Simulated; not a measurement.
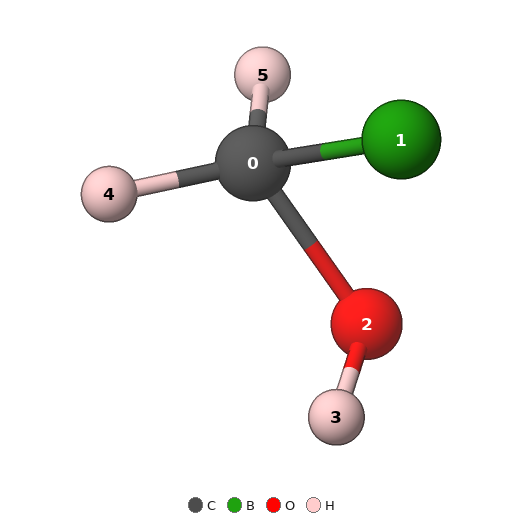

The structure as it stands in the input. Atoms are numbered from 0, in the order of the input.

Input file:

```yaml
crystal:
  periodic: [false, false, false]
  atoms:
    - {symbol: C, position_ang: [-0.217088, 0.232420, -0.426166]}
    - {symbol: B, position_ang: [0.651367, -0.541329, 0.637033]}
    - {symbol: O, position_ang: [-1.191580, 0.081062, 0.662656]}
    - {symbol: H, position_ang: [-0.996665, 0.750069, 1.353726]}
    - {symbol: H, position_ang: [0.000498, 1.283883, -0.705342]}
    - {symbol: H, position_ang: [-0.597271, -0.338172, -1.295791]}
basis:
  gaussian: {orbitals: def2-TZVP}
hamiltonian: {xc: pbe0, dispersion: d4}
relax: {f_tol: 0.005, max_steps: 200}
```

Command:

```sh
dft run in.yaml --threads 2 --pin off --events-out ev --progress --plain --max-ram 4352MiB
```

Result (its end):

```
mean field -3801.95937389 eV, -139.7194299299 hartree, gradient 2.4e-5 eV, S^2 0.000000; 1 other end points of the search recorded, 0 dependent functions left out
the calculation of the forces begins
reference -3801.95939972 eV, -139.7194308792 hartree; 11, 11 occupied and 100, 100 virtual orbitals, 632 factors
Total energy: -3802.01985489 eV, -139.7216525657 hartree
Atom 0 at    -0.240563     0.216400    -0.352012 Å, force    -0.000075    -0.000209     0.000150 eV/Å
Atom 1 at     0.807410    -0.555397     0.508894 Å, force    -0.000331     0.000248    -0.000326 eV/Å
Atom 2 at    -1.308176     0.196157     0.608110 Å, force     0.000528     0.000350    -0.000082 eV/Å
Atom 3 at    -1.059985     0.732484     1.368519 Å, force    -0.000245    -0.000251    -0.000014 eV/Å
Atom 4 at     0.030292     1.227881    -0.681777 Å, force     0.000171     0.000292     0.000194 eV/Å
Atom 5 at    -0.579716    -0.349593    -1.225619 Å, force    -0.000047    -0.000431     0.000077 eV/Å
Dipole moment:    -0.135366     0.446327    -0.269447 e Å
```

Run time: the PBE0-D4/def2-TZVP run behind this (6 atoms in its input) took 24 s (wall time) on 2 threads of Arm Neoverse V1. The host was shared, so the time is rough. The program was a development build.
